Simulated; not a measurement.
# C4H7NO (2-methyloxazoline): levels of theory compared

Aim: a comparison of 6 runs (HF/STO-3G, B3LYP/6-31G*, B2PLYP/cc-pVDZ, BHLYP/cc-pVDZ, CAM-B3LYP/cc-pVDZ, PBE/cc-pVDZ) of C4H7NO (2-methyloxazoline). 

The results are computed with an electronic-structure code.

65 further runs of the same task are left out: 65 set aside as unsound or not needed. Runs told in other sessions of the task aren't counted.

## Step 1: The molecule

The species is C4H7NO (13 atoms), meant as a singlet with charge 0. SMILES: `CC1=NCCO1`. The C4–H11 distance was set to 1.640 Å, away from the relaxed value. At this shape a bond of the SMILES string is far longer than usual.

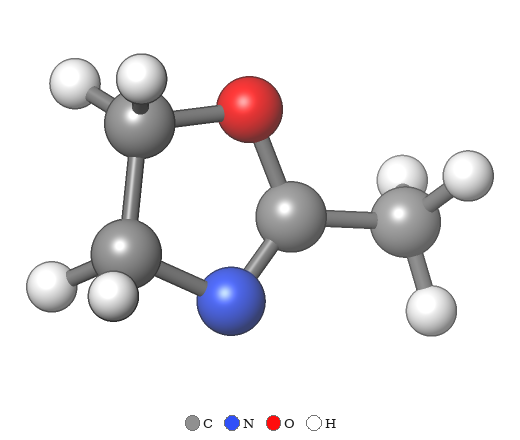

Viewed from a chosen angle; carbon grey, nitrogen blue, oxygen red, hydrogen white.

## Step 2: A single-point energy at HF/STO-3G (run 1)

job.yaml reads:

```yaml
crystal:
  periodic: [false, false, false]
  atoms:
    - {symbol: C, position_ang: [-1.330375, -0.624605, 1.950025]}
    - {symbol: C, position_ang: [-0.348065, -0.152445, 0.948565]}
    - {symbol: "N", position_ang: [0.553525, -0.843985, 0.393545]}
    - {symbol: C, position_ang: [1.268635, 0.046285, -0.512285]}
    - {symbol: C, position_ang: [0.572815, 1.409505, -0.352645]}
    - {symbol: O, position_ang: [-0.454835, 1.158565, 0.616645]}
    - {symbol: H, position_ang: [-1.167645, -1.680375, 2.151695]}
    - {symbol: H, position_ang: [-2.346515, -0.470875, 1.580035]}
    - {symbol: H, position_ang: [-1.228775, -0.051355, 2.874205]}
    - {symbol: H, position_ang: [2.327035, 0.081375, -0.240615]}
    - {symbol: H, position_ang: [1.180300, -0.529250, -2.045330]}
    - {symbol: H, position_ang: [0.099495, 1.768155, -1.268665]}
    - {symbol: H, position_ang: [1.227735, 2.191165, 0.036985]}
basis:
  gaussian: {orbitals: STO-3G}
hamiltonian: {xc: hf}
accuracy: high
output: {orbitals: {seedname: orbitals}}
```

Started as:

```console
dft run job.yaml --threads 1 --pin off --max-ram 3480MiB --events-out events.jsonl --progress --plain --runs-dir runs
```

The program printed:

```text
Warning: RAYON_NUM_THREADS=1 ignored (pool sized by the plan → 1); use --threads N
Functional definition: HF
  name "HF"
  exchange = exact_x
  correlation = 0
824 factors; integrals over basis functions are off by at most 2.3e-9 eV
mean field evaluation 1: about -7646.7545 eV, gradient 3.4e1 eV
mean field evaluation 2: about -7647.1160 eV, gradient 3.4e1 eV
mean field evaluation 4: about -7651.0075 eV, gradient 2.7e0 eV
mean field evaluation 8: about -7651.0524 eV, gradient 1.5e-1 eV
mean field -7651.05254927 eV, -281.1709951162 hartree, gradient 2.1e-8 eV, S^2 0.000000; 0 other end points of the search recorded, 0 dependent functions left out
reference -7651.05254927 eV, -281.1709951162 hartree; 23, 23 occupied and 14, 14 virtual orbitals, 824 factors
Total energy: -7651.05254927 eV, -281.1709951162 hartree
```

Wall time 0.46 s (1 thread of Arm Neoverse V2, shared host).

## Step 3: The energy at B3LYP/6-31G(d) (Cartesian functions) (run 2)

input.yaml reads:

```yaml
crystal:
  periodic: [false, false, false]
  atoms:
    - {symbol: C, position_ang: [-1.330375, -0.624605, 1.950025]}
    - {symbol: C, position_ang: [-0.348065, -0.152445, 0.948565]}
    - {symbol: N, position_ang: [0.553525, -0.843985, 0.393545]}
    - {symbol: C, position_ang: [1.268635, 0.046285, -0.512285]}
    - {symbol: C, position_ang: [0.572815, 1.409505, -0.352645]}
    - {symbol: O, position_ang: [-0.454835, 1.158565, 0.616645]}
    - {symbol: H, position_ang: [-1.167645, -1.680375, 2.151695]}
    - {symbol: H, position_ang: [-2.346515, -0.470875, 1.580035]}
    - {symbol: H, position_ang: [-1.228775, -0.051355, 2.874205]}
    - {symbol: H, position_ang: [2.327035, 0.081375, -0.240615]}
    - {symbol: H, position_ang: [1.180300, -0.529250, -2.045330]}
    - {symbol: H, position_ang: [0.099495, 1.768155, -1.268665]}
    - {symbol: H, position_ang: [1.227735, 2.191165, 0.036985]}
basis:
  gaussian:
    orbitals: "6-31G*"
hamiltonian:
  xc: {name: B3LYP}
accuracy: high
output: {orbitals: {seedname: orbitals}}
```

Started as:

```console
dft run input.yaml --threads 1 --pin off --max-ram 3480MiB --events-out events.jsonl --progress --plain --runs-dir runs
```

The program printed:

```text
Warning: RAYON_NUM_THREADS=1 ignored (pool sized by the plan → 1); use --threads N
Functional definition: B3LYP
  name "B3LYP"
  parameter a0 = 0.2
  parameter ax = 0.72
  parameter ac = 0.81
  exchange = (1 - a0 - ax)*slater_x + ax*b88_x + a0*exact_x
  correlation = (1 - ac)*vwn_rpa_c + ac*lyp_c
2523 factors; integrals over basis functions are off by at most 3.2e-9 eV
mean field evaluation 1: about -7789.5269 eV, gradient 5.8e1 eV
mean field evaluation 2: about -7784.2399 eV, gradient 7.3e1 eV
mean field evaluation 4: about -7796.7870 eV, gradient 4.8e0 eV
mean field evaluation 8: about -7797.0045 eV, gradient 7.9e-1 eV
mean field evaluation 16: about -7797.0062 eV, gradient 9.6e-5 eV
mean field -7797.00620964 eV, -286.5346932038 hartree, gradient 6.2e-8 eV, S^2 0.000000; 0 other end points of the search recorded, 0 dependent functions left out
reference -7797.00624778 eV, -286.5346946051 hartree; 23, 23 occupied and 81, 81 virtual orbitals, 2523 factors
Total energy: -7797.00624778 eV, -286.5346946051 hartree
```

It took 11 s on 1 thread of Arm Neoverse V2, shared host; peak memory 0.4 GiB.

Runs 3 to 5 aren't shown in full; the table further down has their settings and results.

## Step 4: A single-point energy at PBE/cc-pVDZ (run 6)

input.yaml reads:

```yaml
crystal:
  periodic: [false, false, false]
  atoms:
    - symbol: C
      position_ang: [-1.330375, -0.624605, 1.950025]
    - symbol: C
      position_ang: [-0.348065, -0.152445, 0.948565]
    - symbol: N
      position_ang: [0.553525, -0.843985, 0.393545]
    - symbol: C
      position_ang: [1.268635, 0.046285, -0.512285]
    - symbol: C
      position_ang: [0.572815, 1.409505, -0.352645]
    - symbol: O
      position_ang: [-0.454835, 1.158565, 0.616645]
    - symbol: H
      position_ang: [-1.167645, -1.680375, 2.151695]
    - symbol: H
      position_ang: [-2.346515, -0.470875, 1.580035]
    - symbol: H
      position_ang: [-1.228775, -0.051355, 2.874205]
    - symbol: H
      position_ang: [2.327035, 0.081375, -0.240615]
    - symbol: H
      position_ang: [1.180300, -0.529250, -2.045330]
    - symbol: H
      position_ang: [0.099495, 1.768155, -1.268665]
    - symbol: H
      position_ang: [1.227735, 2.191165, 0.036985]
basis:
  gaussian:
    orbitals: cc-pVDZ
hamiltonian:
  xc: {name: PBE}
accuracy: high
output: {orbitals: {seedname: orbitals}}
```

Started as:

```console
dft run input.yaml --threads 1 --pin off --max-ram 3480MiB --events-out events.jsonl --progress --plain --runs-dir runs
```

The program printed:

```text
Warning: RAYON_NUM_THREADS=1 ignored (pool sized by the plan → 1); use --threads N
Functional definition: PBE
  name "PBE"
  parameter kappa = 0.804
  parameter beta = 0.06672455060314922
  exchange = pbe_x(kappa = kappa, mu = beta*pi^2/3)
  correlation = pbe_c(beta = beta)
2939 factors; integrals over basis functions are off by at most 3.4e-9 eV
mean field evaluation 1: about -7777.1467 eV, gradient 6.6e1 eV
mean field evaluation 2: about -7759.5516 eV, gradient 1.0e2 eV
mean field evaluation 4: about -7787.7954 eV, gradient 9.6e0 eV
mean field evaluation 8: about -7787.9900 eV, gradient 3.5e-1 eV
mean field evaluation 16: about -7787.9903 eV, gradient 5.0e-5 eV
mean field -7787.99032635 eV, -286.2033656040 hartree, gradient 4.9e-8 eV, S^2 0.000000; 0 other end points of the search recorded, 0 dependent functions left out
reference -7787.99033002 eV, -286.2033657387 hartree; 23, 23 occupied and 96, 96 virtual orbitals, 2939 factors
Total energy: -7787.99033002 eV, -286.2033657387 hartree
```

Run time: 11 s. Hardware: 1 thread of Arm Neoverse V2, shared host; peak memory 0.41 GiB.

## Step 5: The series

| run | level | Cartesian functions | frozen core orbitals | energy (Eh) | HOMO energy (eV) | LUMO energy (eV) | HOMO–LUMO gap (eV) | wall time |
| --- | --- | --- | --- | --- | --- | --- | --- | --- |
| 1 | HF/STO-3G | no | – | -281.170995 | -7.52 | 7.37 | 14.89 | 0.46 s |
| 2 | B3LYP/6-31G* (Cartesian functions) | yes | – | -286.534695 | -6.51 | -0.36 | 6.15 | 11 s |
| 3 | B2PLYP/cc-pVDZ | no | 6 | -286.250947 | -7.83 | 1.05 | 8.89 | 20 s |
| 4 | BHLYP/cc-pVDZ | no | – | -286.374102 | -7.90 | 0.73 | 8.63 | 15 s |
| 5 | CAM-B3LYP/cc-pVDZ | no | – | -286.404263 | -8.05 | 0.81 | 8.87 | 14 s |
| 6 | PBE/cc-pVDZ | no | – | -286.203366 | -5.50 | -1.25 | 4.26 | 11 s |

## Step 6: Results

```
            quantity          value
 run 6: total energy  -286.20337 Eh
  run 6: HOMO energy       -5.50 eV
  run 6: LUMO energy       -1.25 eV
run 6: HOMO–LUMO gap        4.26 eV
```

**Reading.** The HOMO–LUMO gap runs from 4.26 eV (PBE/cc-pVDZ) to 14.89 eV (HF/STO-3G). The two ends differ in method and basis. Totals of different functionals can't be ranked against each other. In run 1 the basis is minimal, so the values are rough. In runs 1, 2, 4, 5, 6 a closed-shell determinant meets a far-stretched bond; if it breaks into open shells, such a determinant describes it badly, and no broken-symmetry solution was shown. All runs together took 71 s, the longest 20 s.
